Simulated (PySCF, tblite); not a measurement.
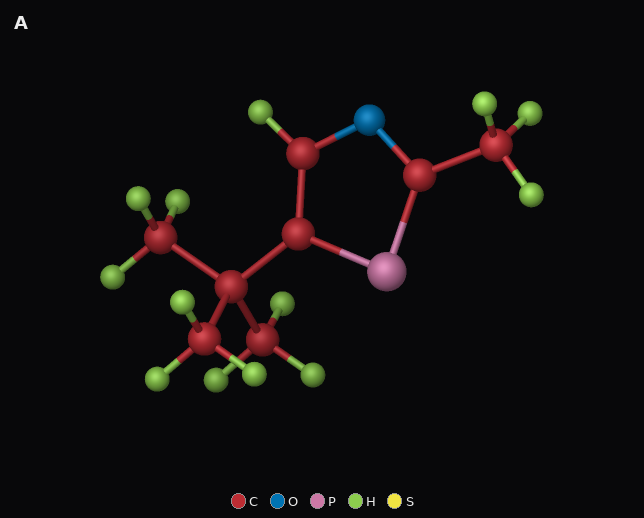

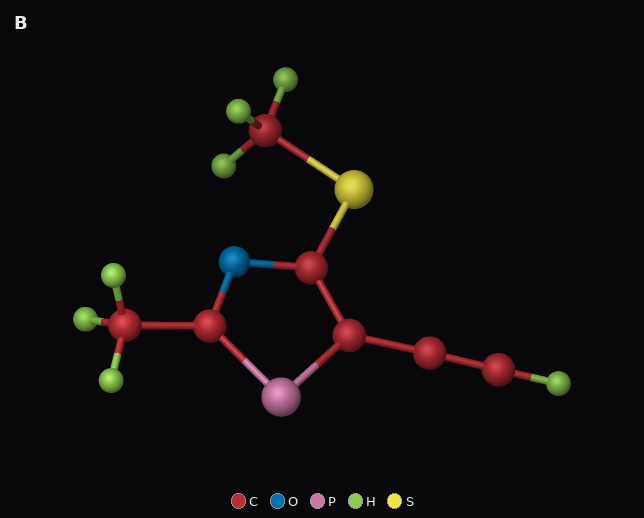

Two related species, optimised with GFN2-xTB; properties computed with PySCF 2.14.0. Both: charge 0, singlet.

> Identify both.

A is C8H13OP (Cc1occ(C(C)(C)C)p1), B is C7H7OPS (C#Cc1pc(C)oc1SC).

Compare them. With PBE0/pcSseg-1: dipole moment (D), HOMO–LUMO gap (eV), HOMO energy (Kohn–Sham orbital) (eV), shielding of P (ppm), Hirshfeld charge of P (e), IAO charge of P (e). With GFN2-xTB: mean P–C length (Å).

```tsv
quantity	A	B
dipole moment (D)	0.93	3.16
HOMO–LUMO gap (eV)	5.84	5.05
HOMO energy (Kohn–Sham orbital) (eV)	−6.45	−5.97
shielding of P (ppm)	198.2	164.3
Hirshfeld charge of P (e)	0.03	0.05
IAO charge of P (e)	0.22	0.30
mean P–C length (Å)	1.750	1.751
```

Each is one conformer, and GFN2-xTB frequency runs at these geometries show minima.

The geometry is semi-empirical. Around P such bond lengths and angles can be off by a tenth of an ångström or more and by several degrees, and values that hang on the shape move with them.

Time and hardware: 4 timed runs behind this (inputs of 17 to 23 atoms) took 0.78 to 59 s of wall time each, on one thread of Arm Neoverse V1 or Intel Xeon Platinum 8581C. The hosts were shared, so the times are rough.
